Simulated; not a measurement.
**A two-dimensional sheet of ZrS₂ of the 1T type: a line through a two-coordinate scan**

Aim: follow the energy of a two-dimensional sheet of ZrS₂ of the 1T type (3 atoms in the cell) along one coordinate, lattice constant a of the sheet (both vectors scaled alike), with the other held at thickness: height of S2 above S3, all heights scaled alike = 2.854 Å.

Method: DFT PBE+D3(BJ), scalar-relativistic, plane waves, PAW.

17 further runs of the same task are left out: 17 set aside as unsound or not needed.

**1. Starting point**

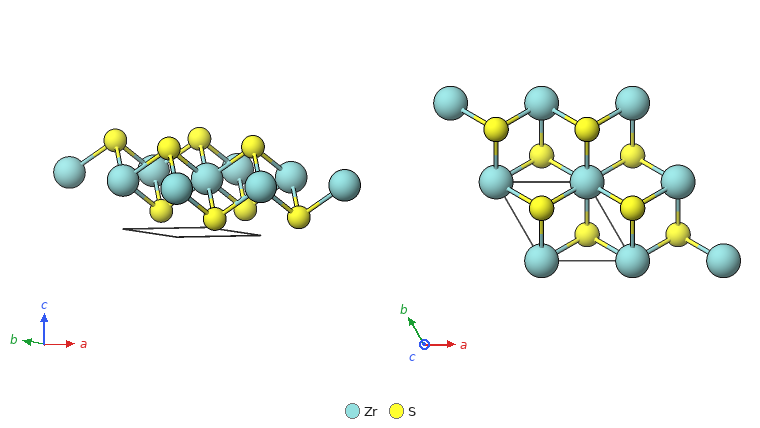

Start, viewed from the side (left, normal up) and from above (right); zirconium light teal, sulfur yellow; 2×2 surface cells, with atoms on the cell's edges repeated; the outline under the slab is one cell, and the vacuum is left out.

Structure file:

```
Zr S
1.0
     3.52800    0.00000    0.00000
    -1.76400    3.05534    0.00000
     0.00000    0.00000   32.00000
Zr S
1 2
Direct
  0.00000 0.00000 0.50000
  0.33333 0.66667 0.54459
  0.66667 0.33333 0.45541
```

This is the geometry of the first run shown, built on a cell relaxed beforehand with the same method.

**2. What is varied**

Atoms count from 1 in the order of the input.

The lattice constant and the thickness of a sheet are varied, nothing relaxed.

- lattice constant a of the sheet (both vectors scaled alike): 7 values from 3.467 to 3.832 Å
- thickness: height of S2 above S3, all heights scaled alike: 7 values from 2.728 to 3.107 Å

Nothing else is relaxed. Points are written as (first, second).

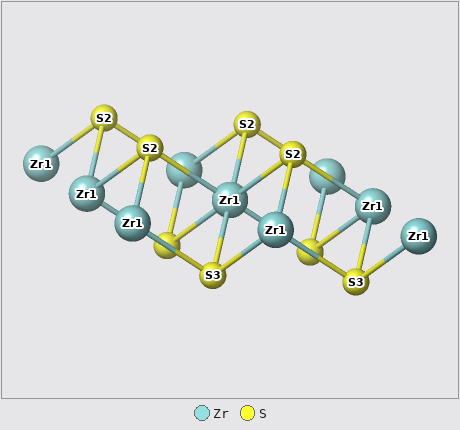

The geometry at (3.528 Å, 2.854 Å).

**3. Point (3.528 Å, 2.854 Å)**

The sheet is isolated along c: the input cuts the Coulomb interaction between periodic copies.

Contents of input.yaml:

```yaml
crystal:
  lattice:
    - [3.528, 0.0, 0.0]
    - [-1.764, 3.0553376246, 0.0]
    - [0.0, 0.0, 32.0]
  atoms:
    - { symbol: Zr, position: [0.0, 0.0, 0.5] }
    - { symbol: S, position: [0.3333333333, 0.6666666667, 0.54459375] }
    - { symbol: S, position: [0.6666666667, 0.3333333333, 0.45540625] }
  periodic: [true, true, false]
basis:
  ecutwfc: 420
kpoints:
  mp_grid: { grid: [9, 9, 1] }
hamiltonian:
  xc: pbe
  pseudopotentials: { kind: paw, paw: { folder: soft_1 } }
  dispersion: d3bj
scf:
  occupations: { method: gaussian, width: 0.02 }
output:
  forces: true
  stress: true
  eigenvalues: true
```

Command:

```console
$ dft run input.yaml --threads 1 --pin off --max-ram 3072MiB --backend cpu --events-out ev --progress --plain --runs-dir out
```

What it wrote:

```text
Warning: RAYON_NUM_THREADS=1 ignored (pool sized by the plan → 1); use --threads N
Engine: dft, x86_64-unknown-linux-gnu
Pseudopotentials: kind: paw
Pseudopotential: Zr, paw, valence charge 12, recommended cutoff 420 eV (normal), <dir>
Pseudopotential: S, paw, valence charge 6, recommended cutoff 420 eV (normal), <dir>
Functional definition: PBE
  parameter kappa = 0.804
  parameter beta = 0.06672455060314922
  exchange = pbe_x(kappa = kappa, mu = beta*pi^2/3)
  correlation = pbe_c(beta = beta)
Crystal: 3 atoms, lattice volume = 344.935 Å³
Basis set: ecut = 420 eV, 6677 PW (Γ), exchange–correlation on 48×48×432 points (8 copies of the dense FFT grid, shifted against one another)
Bands: 16, of which v1, the nominal top of the filled ones, is band 12 counted from 1 (11 counted from 0)
Symmetry: 12 space group operations
Space group: P-3m1 (ITA 164), of the structure as read, at distance tolerance 7.0e-5 Å
k-points: 12 of 81
Non-local potential: Zr, projectors of the file, l = 0: 3, l = 1: 2, l = 2: 2, l = 3: 1
Non-local potential: S, projectors of the file, l = 0: 2, l = 1: 2, l = 2: 1
PAW form: soft (Blöchl's): semilocal exchange-correlation on the pseudo side does not see the compensation charge
PAW one-centre angular grid: Zr, 590 points (default); XC on 64 Gauss nodes
PAW one-centre angular grid: S, 110 points (default); XC on 64 Gauss nodes
Initial density: superposition of atomic densities (neutral atoms: chi_scale 0, normalization atom)
Initial wavefunctions: pseudopotential atomic-orbital guess
Functional: x = pbe(κ = 0.804, μ = 0.2195149727645171), c = pbe(β = 0.06672455060314922)
SCF iter   1: F=—  HF=-5994.034659 eV  |F-HF|=—  |Δ(HF+E_count)|=         —  Δρ=2.19e-2  dr2=2.55e0  ethr=3.10e-3  ⟨swp⟩=19.4  Hψ=2222  notcnv=0
preconditioner: auto → none  [insulator: Δε(μ)=1.744 eV  Ē_g=8.813 eV  σ=0.020 eV  W_gap=1.00  n_scr=16 (ndim 8)  ℏωp=8.0 eV  f_vac=0.777  D(μ)=0.00/eV (n_scr^D=0)  ε∞_Penn≈1.8]
SCF iter   2: F=—  HF=-5993.243384 eV  |F-HF|=—  |Δ(HF+E_count)|=   7.91e-1  Δρ=8.27e-3  dr2=1.74e-1  ethr=3.10e-3  ⟨swp⟩=4.9  Hψ=698  notcnv=0
SCF iter   3: F=—  HF=-5993.229547 eV  |F-HF|=—  |Δ(HF+E_count)|=   1.38e-2  Δρ=4.21e-3  dr2=8.18e-2  ethr=7.24e-4  ⟨swp⟩=4.3  Hψ=518  notcnv=0
SCF iter   4: F=—  HF=-5993.227646 eV  |F-HF|=—  |Δ(HF+E_count)|=   1.90e-3  Δρ=2.38e-3  dr2=3.94e-2  ethr=3.41e-4  ⟨swp⟩=4.2  Hψ=431  notcnv=0
SCF iter   5: F=—  HF=-5993.223491 eV  |F-HF|=—  |Δ(HF+E_count)|=   4.15e-3  Δρ=1.42e-3  dr2=1.53e-2  ethr=1.64e-4  ⟨swp⟩=1.5  Hψ=287  notcnv=0
SCF iter   6: F=—  HF=-5993.221918 eV  |F-HF|=—  |Δ(HF+E_count)|=   1.57e-3  Δρ=3.11e-4  dr2=3.09e-4  ethr=6.37e-5  ⟨swp⟩=3.4  Hψ=366  notcnv=0
SCF iter   7: F=—  HF=-5993.221926 eV  |F-HF|=—  |Δ(HF+E_count)|=   7.86e-6  Δρ=8.10e-5  dr2=2.65e-5  ethr=1.29e-6  ⟨swp⟩=3.4  Hψ=434  notcnv=0
SCF iter   8: F=—  HF=-5993.221949 eV  |F-HF|=—  |Δ(HF+E_count)|=   2.30e-5  Δρ=1.07e-5  dr2=2.66e-7  ethr=1.10e-7  ⟨swp⟩=3.2  Hψ=388  notcnv=0
SCF iter   9: F=-5993.221949 eV  HF=-5993.221949 eV  |F-HF|=1.39e-10  |Δ(HF+E_count)|=   4.99e-8  Δρ=1.17e-6  dr2=3.09e-9  ethr=4.17e-10  ⟨swp⟩=12.5  Hψ=1402  notcnv=0
SCF 1 converged in 9 iterations: F = -5993.221949 eV  dr2 = 3.09e-9
SCF converged after 9 iterations
Free energy (F): -5993.221949 eV
Harris-Foulkes:  -5993.221949 eV  (|F-HF|=1.39e-10)
Internal energy: -5993.221949 eV  (E = F + TS)
E sigma→0 (E₀):  -5993.221949 eV
Fermi energy:    -5.697486 eV
--- Per-component energies (eV) ---
  E_band       = -482.781034
  E_kinetic    = 533.453302
  E_local      = -33228.723243  (includes V_loc(G=0)·N_el)
  E_nonlocal   = 142.354512
  E_hartree    = 16267.749882
  E_xc         = -335.426282
  E_vxc        = -351.916220  (∫ρ·V_xc dr)
  E_paw        = -4180.851391  (= ΣΔE_a)
  E_vpaw       = -113.451616  (= ΣTr[D̂ρ^β])
  E_aug_tail   = -0.000025  (compensation charges beyond the density's cutoff)
  E_ewald      = 14809.018529
  E_disp       = -0.797232  (pairwise vdW)
  E_smearing   = -0.000000  (= −TS)
  E_closure    = -0.000000  (closes the sum)
  Σ components = -5993.221949   (vs F -5993.221949, Δ=0.00e0)
--- Forces (eV/Å), atoms counted from 1 ---
  atom   1  Zr     0.00000000    -0.00000000     0.00000000
  atom   2  S      0.00000000    -0.00000000     1.14754631
  atom   3  S     -0.00000000     0.00000000    -1.14754631
  max |Σ_I F_I| component: 1.85e-17 eV/Å
--- 2D stress c σ (N/m, compression-positive) ---
        6.455766       0.000000       0.000000
        0.000000       6.455766       0.000000
        0.000000       0.000000       0.000000
  P = ½ c Tr σ = 6.4558 N/m
--- Band table (eV; the first three rows and the last of 12) ---
  k-point 0: bands = ["-54.7859", "-32.9476", "-32.7186", "-32.7186", "-19.0889", "-17.7168", "-10.4217", "-9.1081", "-9.1081", "-7.3289", "-6.1869", "-6.1869", "-4.5351", "-4.5351", "-3.5833", "-0.6168"]
  k-point 1: bands = ["-54.7820", "-32.9363", "-32.7689", "-32.7291", "-18.9343", "-17.7446", "-10.2393", "-9.4146", "-9.0212", "-7.0673", "-6.9783", "-6.5763", "-4.4523", "-4.0487", "-3.3895", "-1.2341"]
  k-point 2: bands = ["-54.7719", "-32.9108", "-32.8902", "-32.7554", "-18.5375", "-17.8030", "-9.9288", "-9.6192", "-8.8565", "-8.4841", "-7.0721", "-6.7527", "-4.7049", "-3.3089", "-2.9378", "-1.4722"]
  k-point 11: bands = ["-54.7478", "-33.0024", "-33.0024", "-32.8372", "-17.6907", "-17.6907", "-9.8468", "-9.8468", "-9.6062", "-8.2809", "-8.2809", "-7.9441", "-3.6412", "-2.8491", "-2.8491", "-0.4976"]
```

It took 5.5 s on 1 thread of Intel Xeon Platinum 8259CL at 2.50GHz (Skylake/Cascade Lake), shared host; peak memory 0.53 GiB.

Read from this run: gap on the mesh 0.98 eV; ionisation potential 6.19 eV; electron affinity 5.21 eV.

**4. The run at (3.649 Å, 2.854 Å)**

Changes to input.yaml since step 3:

```diff
@@ -2,4 +2,4 @@
   lattice:
-    - [3.528, 0.0, 0.0]
-    - [-1.764, 3.0553376246, 0.0]
+    - [3.649, 0.0, 0.0]
+    - [-1.8245, 3.1601266984, 0.0]
     - [0.0, 0.0, 32.0]
```

Command:

```console
$ dft run input.yaml --threads 1 --pin off --max-ram 3072MiB --backend cpu --events-out ev --progress --plain --runs-dir out
```

What it wrote:

```text
Warning: RAYON_NUM_THREADS=1 ignored (pool sized by the plan → 1); use --threads N
[... 9 set-up lines as earlier in the session ...]
Crystal: 3 atoms, lattice volume = 369.002 Å³
Basis set: ecut = 420 eV, 7127 PW (Γ), exchange–correlation on 50×50×432 points (8 copies of the dense FFT grid, shifted against one another)
Bands: 16, of which v1, the nominal top of the filled ones, is band 12 counted from 1 (11 counted from 0)
[... 1 set-up line as earlier in the session ...]
Space group: P-3m1 (ITA 164), of the structure as read, at distance tolerance 7.2e-5 Å
k-points: 12 of 81
[... 8 set-up lines as earlier in the session ...]
SCF iter   1: F=—  HF=-5994.227658 eV  |F-HF|=—  |Δ(HF+E_count)|=         —  Δρ=2.19e-2  dr2=2.81e0  ethr=3.10e-3  ⟨swp⟩=17.6  Hψ=2101  notcnv=0
preconditioner: auto → none  [insulator: Δε(μ)=2.108 eV  Ē_g=8.613 eV  σ=0.020 eV  W_gap=1.00  n_scr=16 (ndim 8)  ℏωp=7.7 eV  f_vac=0.777  D(μ)=0.00/eV (n_scr^D=0)  ε∞_Penn≈1.8]
SCF iter   2: F=—  HF=-5993.505651 eV  |F-HF|=—  |Δ(HF+E_count)|=   7.22e-1  Δρ=1.08e-2  dr2=6.76e-1  ethr=3.10e-3  ⟨swp⟩=4.8  Hψ=694  notcnv=0
SCF iter   3: F=—  HF=-5993.425142 eV  |F-HF|=—  |Δ(HF+E_count)|=   8.05e-2  Δρ=5.83e-3  dr2=2.63e-1  ethr=2.82e-3  ⟨swp⟩=4.2  Hψ=487  notcnv=0
SCF iter   4: F=—  HF=-5993.383447 eV  |F-HF|=—  |Δ(HF+E_count)|=   4.17e-2  Δρ=2.93e-3  dr2=3.04e-2  ethr=1.10e-3  ⟨swp⟩=2.5  Hψ=342  notcnv=0
SCF iter   5: F=—  HF=-5993.387764 eV  |F-HF|=—  |Δ(HF+E_count)|=   4.32e-3  Δρ=7.87e-4  dr2=4.11e-3  ethr=1.27e-4  ⟨swp⟩=4.0  Hψ=499  notcnv=0
SCF iter   6: F=—  HF=-5993.387259 eV  |F-HF|=—  |Δ(HF+E_count)|=   5.05e-4  Δρ=2.55e-4  dr2=5.04e-4  ethr=1.71e-5  ⟨swp⟩=2.9  Hψ=354  notcnv=0
SCF iter   7: F=—  HF=-5993.387230 eV  |F-HF|=—  |Δ(HF+E_count)|=   2.90e-5  Δρ=5.85e-5  dr2=2.06e-5  ethr=2.10e-6  ⟨swp⟩=2.7  Hψ=305  notcnv=0
SCF iter   8: F=—  HF=-5993.387281 eV  |F-HF|=—  |Δ(HF+E_count)|=   5.09e-5  Δρ=7.59e-6  dr2=1.15e-7  ethr=8.56e-8  ⟨swp⟩=3.2  Hψ=415  notcnv=0
SCF iter   9: F=—  HF=-5993.387281 eV  |F-HF|=—  |Δ(HF+E_count)|=   1.35e-7  Δρ=4.48e-6  dr2=2.50e-7  ethr=4.17e-10  ⟨swp⟩=12.5  Hψ=1380  notcnv=0
SCF iter  10: F=-5993.387281 eV  HF=-5993.387281 eV  |F-HF|=1.98e-8  |Δ(HF+E_count)|=   5.16e-8  Δρ=1.31e-6  dr2=2.30e-8  ethr=4.17e-10  ⟨swp⟩=4.1  Hψ=857  notcnv=0
SCF 1 converged in 10 iterations: F = -5993.387281 eV  dr2 = 2.30e-8
SCF converged after 10 iterations
Free energy (F): -5993.387281 eV
Harris-Foulkes:  -5993.387281 eV  (|F-HF|=1.98e-8)
Internal energy: -5993.387281 eV  (E = F + TS)
E sigma→0 (E₀):  -5993.387281 eV
Fermi energy:    -5.803640 eV
--- Per-component energies (eV) ---
  E_band       = -485.063076
  E_kinetic    = 528.124574
  E_local      = -31150.367010  (includes V_loc(G=0)·N_el)
  E_nonlocal   = 141.669366
  E_hartree    = 15229.006561
  E_xc         = -333.645099
  E_vxc        = -349.524054  (∫ρ·V_xc dr)
  E_paw        = -4180.444467  (= ΣΔE_a)
  E_vpaw       = -112.991301  (= ΣTr[D̂ρ^β])
  E_aug_tail   = -0.000024  (compensation charges beyond the density's cutoff)
  E_ewald      = 13773.009911
  E_disp       = -0.741093  (pairwise vdW)
  E_smearing   = -0.000000  (= −TS)
  E_closure    = -0.000000  (closes the sum)
  Σ components = -5993.387281   (vs F -5993.387281, Δ=0.00e0)
--- Forces (eV/Å), atoms counted from 1 ---
  atom   1  Zr     0.00000000    -0.00000000     0.00000000
  atom   2  S     -0.00000000    -0.00000000     0.36385720
  atom   3  S      0.00000000     0.00000000    -0.36385720
  max |Σ_I F_I| component: 1.67e-16 eV/Å
--- 2D stress c σ (N/m, compression-positive) ---
        0.881505      -0.000000       0.000000
       -0.000000       0.881505       0.000000
        0.000000       0.000000       0.000000
  P = ½ c Tr σ = 0.8815 N/m
--- Band table (eV; the first three rows and the last of 12) ---
  k-point 0: bands = ["-55.1947", "-33.2759", "-33.1125", "-33.1125", "-18.9040", "-17.6685", "-10.1903", "-9.1446", "-9.1446", "-7.2530", "-6.4166", "-6.4166", "-4.7241", "-4.7241", "-3.7019", "-1.0132"]
  k-point 1: bands = ["-55.1923", "-33.2685", "-33.1466", "-33.1197", "-18.7737", "-17.6928", "-10.0331", "-9.3742", "-9.0658", "-7.1917", "-6.9748", "-6.7514", "-4.6353", "-4.3054", "-3.5339", "-1.5800"]
  k-point 2: bands = ["-55.1861", "-33.2511", "-33.2304", "-33.1380", "-18.4368", "-17.7458", "-9.7777", "-9.5283", "-8.9045", "-8.4444", "-7.2128", "-6.7887", "-4.8008", "-3.6450", "-3.1717", "-1.8333"]
  k-point 11: bands = ["-55.1713", "-33.3072", "-33.3072", "-33.2043", "-17.6919", "-17.6919", "-9.7030", "-9.7030", "-9.5453", "-8.2283", "-8.2283", "-7.9583", "-4.0100", "-3.1558", "-3.1558", "-0.9744"]
```

Wall time 6.6 s (1 thread of Intel Xeon Platinum 8259CL at 2.50GHz (Skylake/Cascade Lake), shared host); peak memory 0.51 GiB.

From the log: gap on the mesh 1.23 eV; ionisation potential 6.42 eV; electron affinity 5.19 eV.

**5. Grid point (3.710 Å, 2.854 Å)**

Changes to input.yaml since step 4:

```diff
@@ -2,4 +2,4 @@
   lattice:
-    - [3.649, 0.0, 0.0]
-    - [-1.8245, 3.1601266984, 0.0]
+    - [3.71, 0.0, 0.0]
+    - [-1.855, 3.212954248, 0.0]
     - [0.0, 0.0, 32.0]
```

Command:

```console
$ dft run input.yaml --threads 1 --pin off --max-ram 3072MiB --backend cpu --events-out ev --progress --plain --runs-dir out
```

What it wrote:

```text
Warning: RAYON_NUM_THREADS=1 ignored (pool sized by the plan → 1); use --threads N
[... 9 set-up lines as earlier in the session ...]
Crystal: 3 atoms, lattice volume = 381.442 Å³
Basis set: ecut = 420 eV, 7487 PW (Γ), exchange–correlation on 50×50×432 points (8 copies of the dense FFT grid, shifted against one another)
Bands: 16, of which v1, the nominal top of the filled ones, is band 12 counted from 1 (11 counted from 0)
[... 1 set-up line as earlier in the session ...]
Space group: P-3m1 (ITA 164), of the structure as read, at distance tolerance 7.3e-5 Å
k-points: 12 of 81
[... 8 set-up lines as earlier in the session ...]
SCF iter   1: F=—  HF=-5994.257093 eV  |F-HF|=—  |Δ(HF+E_count)|=         —  Δρ=2.19e-2  dr2=3.03e0  ethr=3.10e-3  ⟨swp⟩=16.8  Hψ=2061  notcnv=0
preconditioner: auto → none  [insulator: Δε(μ)=2.269 eV  Ē_g=8.514 eV  σ=0.020 eV  W_gap=1.00  n_scr=16 (ndim 8)  ℏωp=7.6 eV  f_vac=0.778  D(μ)=0.00/eV (n_scr^D=0)  ε∞_Penn≈1.8]
SCF iter   2: F=—  HF=-5993.577428 eV  |F-HF|=—  |Δ(HF+E_count)|=   6.80e-1  Δρ=1.24e-2  dr2=1.13e0  ethr=3.10e-3  ⟨swp⟩=5.3  Hψ=701  notcnv=0
SCF iter   3: F=—  HF=-5993.427413 eV  |F-HF|=—  |Δ(HF+E_count)|=   1.50e-1  Δρ=6.25e-3  dr2=3.15e-1  ethr=3.10e-3  ⟨swp⟩=4.4  Hψ=494  notcnv=0
SCF iter   4: F=—  HF=-5993.377322 eV  |F-HF|=—  |Δ(HF+E_count)|=   5.01e-2  Δρ=3.18e-3  dr2=4.02e-2  ethr=1.31e-3  ⟨swp⟩=2.2  Hψ=340  notcnv=0
SCF iter   5: F=—  HF=-5993.381263 eV  |F-HF|=—  |Δ(HF+E_count)|=   3.94e-3  Δρ=8.76e-4  dr2=6.13e-3  ethr=1.68e-4  ⟨swp⟩=4.2  Hψ=464  notcnv=0
SCF iter   6: F=—  HF=-5993.380587 eV  |F-HF|=—  |Δ(HF+E_count)|=   6.76e-4  Δρ=3.68e-4  dr2=1.34e-3  ethr=2.56e-5  ⟨swp⟩=2.5  Hψ=351  notcnv=0
SCF iter   7: F=—  HF=-5993.380420 eV  |F-HF|=—  |Δ(HF+E_count)|=   1.67e-4  Δρ=7.43e-5  dr2=3.92e-5  ethr=5.58e-6  ⟨swp⟩=2.9  Hψ=345  notcnv=0
SCF iter   8: F=—  HF=-5993.380476 eV  |F-HF|=—  |Δ(HF+E_count)|=   5.65e-5  Δρ=2.13e-5  dr2=2.45e-6  ethr=1.63e-7  ⟨swp⟩=3.5  Hψ=440  notcnv=0
SCF iter   9: F=—  HF=-5993.380476 eV  |F-HF|=—  |Δ(HF+E_count)|=   1.48e-8  Δρ=1.58e-5  dr2=3.02e-6  ethr=1.02e-8  ⟨swp⟩=3.0  Hψ=389  notcnv=0
SCF iter  10: F=—  HF=-5993.380476 eV  |F-HF|=—  |Δ(HF+E_count)|=   5.73e-7  Δρ=4.08e-6  dr2=1.91e-7  ethr=1.02e-8  ⟨swp⟩=2.8  Hψ=290  notcnv=0
SCF iter  11: F=-5993.380476 eV  HF=-5993.380476 eV  |F-HF|=2.39e-9  |Δ(HF+E_count)|=   3.25e-8  Δρ=7.55e-7  dr2=3.42e-9  ethr=4.17e-10  ⟨swp⟩=10.2  Hψ=1169  notcnv=0
SCF 1 converged in 11 iterations: F = -5993.380476 eV  dr2 = 3.42e-9
SCF converged after 11 iterations
Free energy (F): -5993.380476 eV
Harris-Foulkes:  -5993.380476 eV  (|F-HF|=2.39e-9)
Internal energy: -5993.380476 eV  (E = F + TS)
E sigma→0 (E₀):  -5993.380476 eV
Fermi energy:    -5.851189 eV
--- Per-component energies (eV) ---
  E_band       = -486.033113
  E_kinetic    = 525.702393
  E_local      = -30180.126808  (includes V_loc(G=0)·N_el)
  E_nonlocal   = 141.382650
  E_hartree    = 14744.096995
  E_xc         = -332.804972
  E_vxc        = -348.395641  (∫ρ·V_xc dr)
  E_paw        = -4180.268164  (= ΣΔE_a)
  E_vpaw       = -112.793070  (= ΣTr[D̂ρ^β])
  E_aug_tail   = -0.000024  (compensation charges beyond the density's cutoff)
  E_ewald      = 13289.352190
  E_disp       = -0.714737  (pairwise vdW)
  E_smearing   = -0.000000  (= −TS)
  E_closure    = 0.000000  (closes the sum)
  Σ components = -5993.380476   (vs F -5993.380476, Δ=0.00e0)
--- Forces (eV/Å), atoms counted from 1 ---
  atom   1  Zr     0.00000000     0.00000000     0.00000000
  atom   2  S     -0.00000000    -0.00000000     0.02984918
  atom   3  S      0.00000000     0.00000000    -0.02984918
  max |Σ_I F_I| component: 3.70e-17 eV/Å
--- 2D stress c σ (N/m, compression-positive) ---
       -1.380523       0.000000       0.000000
        0.000000      -1.380523       0.000000
        0.000000       0.000000       0.000000
  P = ½ c Tr σ = -1.3805 N/m
--- Band table (eV; the first three rows and the last of 12) ---
  k-point 0: bands = ["-55.3898", "-33.4394", "-33.2967", "-33.2967", "-18.8101", "-17.6381", "-10.0752", "-9.1486", "-9.1486", "-7.2141", "-6.5124", "-6.5124", "-4.8108", "-4.8108", "-3.7821", "-1.2036"]
  k-point 1: bands = ["-55.3879", "-33.4335", "-33.3247", "-33.3027", "-18.6904", "-17.6609", "-9.9296", "-9.3468", "-9.0734", "-7.2407", "-6.9661", "-6.8238", "-4.7204", "-4.4222", "-3.6224", "-1.7467"]
  k-point 2: bands = ["-55.3831", "-33.4192", "-33.3941", "-33.3178", "-18.3803", "-17.7115", "-9.7024", "-9.4769", "-8.9144", "-8.4153", "-7.2683", "-6.7988", "-4.8503", "-3.8004", "-3.2981", "-2.0082"]
  k-point 11: bands = ["-55.3715", "-33.4575", "-33.4575", "-33.3821", "-17.6823", "-17.6823", "-9.6293", "-9.6293", "-9.5136", "-8.1937", "-8.1937", "-7.9563", "-4.1737", "-3.3110", "-3.3110", "-1.2089"]
```

Wall time 6.4 s (1 thread of Intel Xeon Platinum 8259CL at 2.50GHz (Skylake/Cascade Lake), shared host); peak memory 0.54 GiB.

Read from this run: gap on the mesh 1.32 eV; ionisation potential 6.51 eV; electron affinity 5.19 eV.

(Continued in part 2 of 2.)
